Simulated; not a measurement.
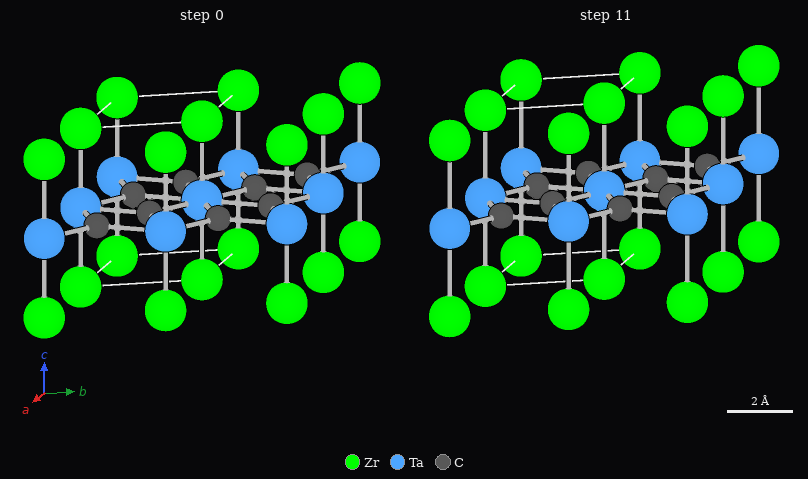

The structure of a crystal of ZrTaC2 (a generated structure, set up in P6/mmm) (coarse preliminary run) before (left) and after (right) a relaxation, at one scale.

The picture is a ball-and-stick view of the cell of the calculation, repeated 2 × 2 × 1 with one cell outlined, seen slightly off an axis.

Method: DFT PBE, scalar-relativistic, plane waves, PAW. Settings: plane-wave cutoff 420 eV; k-point mesh 6 × 6 × 4; occupations gaussian; smearing width 0.1 eV; no spin polarisation; cell and atoms relaxed; force threshold 0.04 eV/Å; at most 70 steps.

Summarise the run.

The atoms keep their places relative to the cell (all moves are under 0.005 Å). The volume changes by +6.6 %, with a = b 3.862 → 3.782 Å (−2.1 %), c 5.085 → 5.649 Å (+11.1 %). Near-neighbour distances that change, for instance: Ta–Zr 2.542 → 2.825 Å, C–Ta 2.230 → 2.184 Å. The space group stays P6/mmm (No. 191). After 8 accepted moves (11 points after the start) the energy has fallen by 35.4 meV per atom. All forces vanish by symmetry, so only the cell relaxes. Pressure: 1.35 GPa at the start and 0.00 GPa at the end. The line search rejected the trial step at point 6 of the run. At 2 points the geometry stayed and the basis and grid were re-selected for the new cell (energy shift of 2.5 meV per atom at most each time). Cost: 22 s on 1 thread of Arm Neoverse V2, on a shared host, peak memory 0.36 GiB.
